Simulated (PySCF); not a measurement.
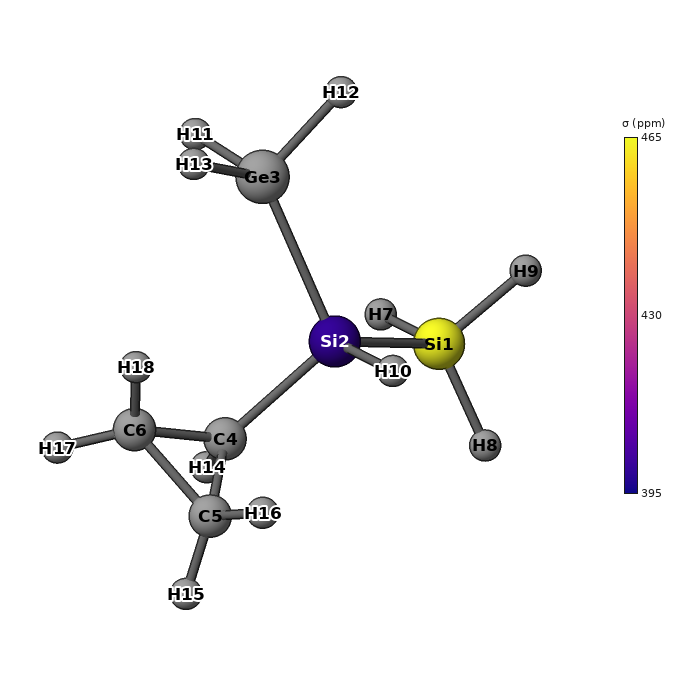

Atoms are coloured by their isotropic NMR shieldings (Si only, the others grey). Geometry: an image of a reaction path computed with GFN2-xTB, not a minimum. Method: GIAO PBE0/pcSseg-1 NMR shielding, non-relativistic, gas phase (PySCF 2.14.0).

Give the isotropic NMR shieldings of the Si atoms atom by atom.

```csv
atom,σ (ppm)
Si1,464.1
Si2,400.0
```

The PBE0/pcSseg-1 NMR shielding run behind this (18 atoms in its input) needed 51 s (wall time) on one thread of Arm Neoverse N1, with a peak memory of 1.1 GiB. The host was shared, so the time is rough.
